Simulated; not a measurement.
# Cl₃H₅OSi₂: what the fields show

Input

```
crystal:
  periodic: [false, false, false]
  atoms:
    - {symbol: Si, position_ang: [-0.102617, -1.080256, -0.908322]}
    - {symbol: H, position_ang: [1.304183, -1.683660, -0.253942]}
    - {symbol: Cl, position_ang: [0.810707, -1.013838, -2.741831]}
    - {symbol: Cl, position_ang: [-1.060140, -2.813649, -0.380368]}
    - {symbol: Cl, position_ang: [-1.796609, 0.096599, -1.353751]}
    - {symbol: H, position_ang: [1.190099, -0.740418, 0.376189]}
    - {symbol: O, position_ang: [0.396754, 0.058745, 0.356866]}
    - {symbol: Si, position_ang: [-0.111126, 1.518477, 1.073879]}
    - {symbol: H, position_ang: [-0.122762, 2.573698, 0.042874]}
    - {symbol: H, position_ang: [-1.434482, 1.307855, 1.691058]}
    - {symbol: H, position_ang: [0.926093, 1.776547, 2.097549]}
basis:
  gaussian: {orbitals: def2-TZVPP}
hamiltonian: {xc: pbe0, dispersion: d4}
output: {orbitals: {seedname: orbitals}}
```

Command:

```sh
dft run in.yaml --threads 4 --pin off --events-out ev --progress --plain --max-ram 66560MiB --backend cuda --devices 0, --max-vram 37GiB
```

A transition-state structure; geometry: PBE0-D4/def2-TZVP.

All numbers below come from RKS PBE0-D4/def2-TZVPP.

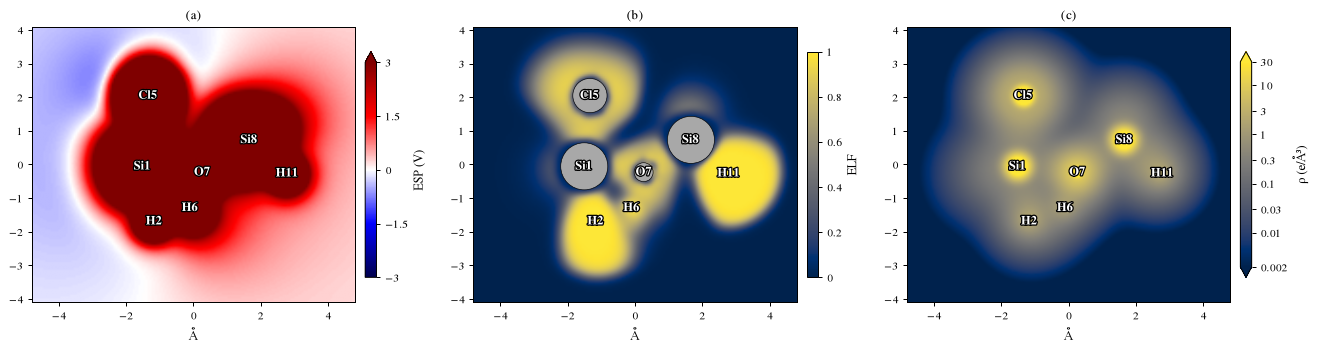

Figure 1. (a) molecular electrostatic potential; (b) electron localisation function; (c) electron density on the plane of atoms H2, Si1 and Cl5. Grey discs cover the atomic cores in the ELF map.

### What do the fields say about this system?

The plane passes through Si, H, Cl and O nuclei. Si–O (1.70 Å): ρ is about 1 e/Å³ halfway; the ELF peaks at about 0.85 between the atoms, as expected for a shared but strongly polarised pair. O–H (1.13 Å): the density is about 2.7 e/Å³ at the midpoint; the ELF climbs to about 0.95 towards the hydrogen, as it does in any bond to H. Si–O (1.77 Å): the density is about 0.88 e/Å³ at the midpoint; the ELF peaks at about 0.85 between the atoms, as expected for a polar covalent bond. Si–Cl (2.11 Å): ρ at the midpoint is about 0.85 e/Å³; the ELF peaks at about 0.90 between the atoms (a polar covalent bond). Si–H (1.48 Å): ρ is about 0.84 e/Å³ halfway; the ELF climbs to about 1 towards the hydrogen. The ELF also peaks beside Cl5, away from the bonds: lone-pair regions. In this plane, outside the dense part of the molecule, the potential is most negative (−0.7 V) near Cl5.

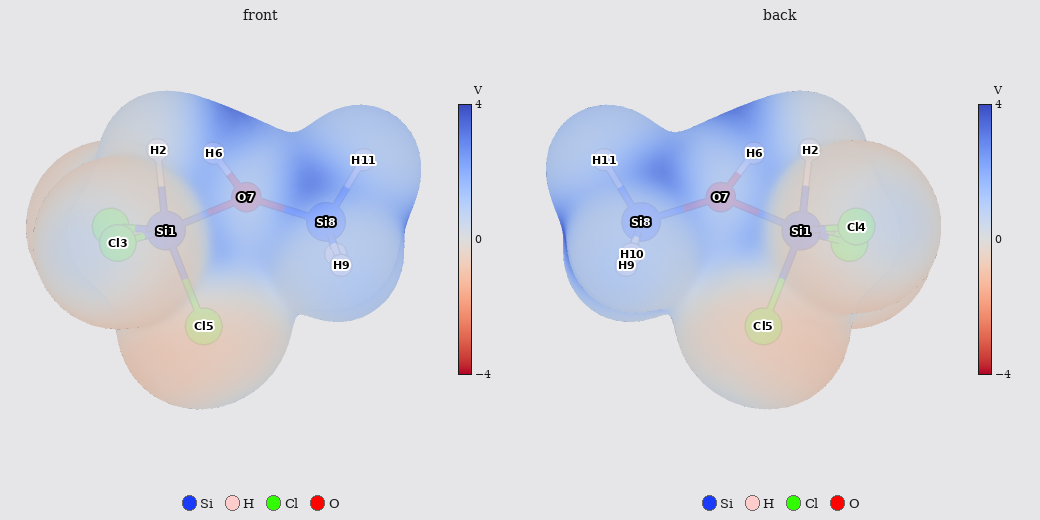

Figure 2. The molecular electrostatic potential painted on the density surface at 0.004 e/bohr³, seen from the front and from behind; the colour scale runs from red (negative) to blue (positive).

### Describe the electrostatic potential map.

The most negative region (about −0.7 V, or −16 kcal/mol for a unit charge) lies over Cl5, the most positive (about +3.1 V, or +71 kcal/mol for a unit charge) over Si8. Cl3 shows a σ-hole: about +0.4 V, or +9 kcal/mol for a unit charge at the tip opposite its bond, against about −0.3 V, or −7 kcal/mol for a unit charge on its flanks. Cl4 shows a σ-hole: about +0.4 V, or +9 kcal/mol for a unit charge at the tip opposite its bond, against about −0.3 V, or −7 kcal/mol for a unit charge on its flanks.

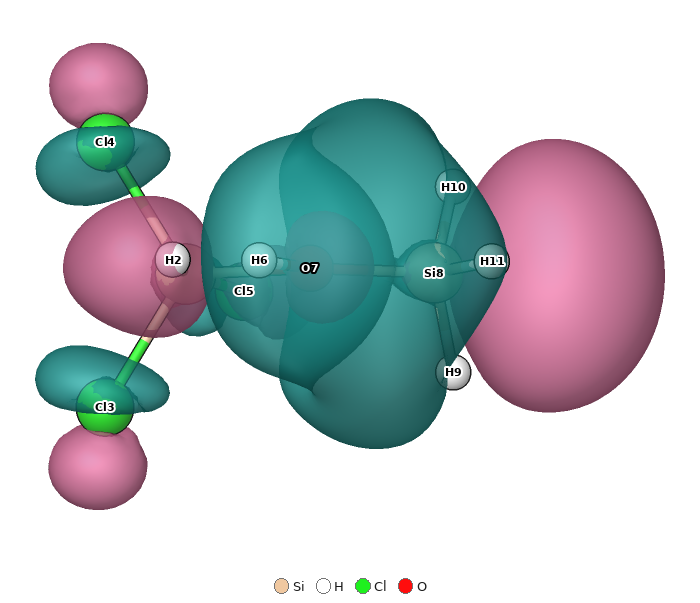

Figure 3. One frontier orbital at ±0.06 Å⁻³ᐟ² (teal and pink are the two phases), seen from one side.

### Which orbital is it: HOMO or LUMO?

The LUMO, at −0.68 eV. By Hirshfeld shares it lies mainly on Si8 (about 45 %), O7 (about 10 %), Si1 (about 10 %) and H6 (about 10 %).

Cost: the PBE0-D4/def2-TZVPP run behind this (11 atoms in its input) needed 8.5 s of wall time on one NVIDIA H100 GPU, with 4 threads of AMD EPYC 7R13. The host and GPU were shared with other jobs. The program was a development build.
